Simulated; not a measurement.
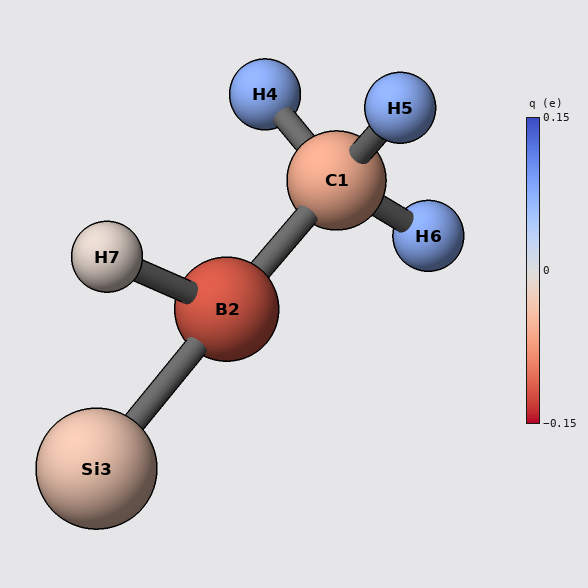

Atoms are coloured by their Mulliken charges. The species is neutral and a spin doublet. The computed structure is the end point of a PBE-D4/def2-SVP optimisation. No frequency run is at hand to confirm it as a minimum. Method: UKS PBE-D4/def2-SVP.

### Which atom carries the highest charge (most positive or least negative)?

H4, H5, H6 (0.07 e).

### And the lowest?

B2 (−0.11 e).

Give the Mulliken charges atom by atom.

```json
{"atom": "C1", "value (e)": "−0.06"}
{"atom": "B2", "value (e)": "−0.11"}
{"atom": "Si3", "value (e)": "−0.03"}
{"atom": "H4", "value (e)": "0.07"}
{"atom": "H5", "value (e)": "0.07"}
{"atom": "H6", "value (e)": "0.07"}
{"atom": "H7", "value (e)": "−0.01"}
```

Mulliken values depend strongly on the basis set and can even reverse the polarity of a bond.

A run of the calculation behind this (7 atoms in its input) took 13 s on 2 threads of Arm Neoverse V2. The host was shared, so the time is rough. The program was a development build.
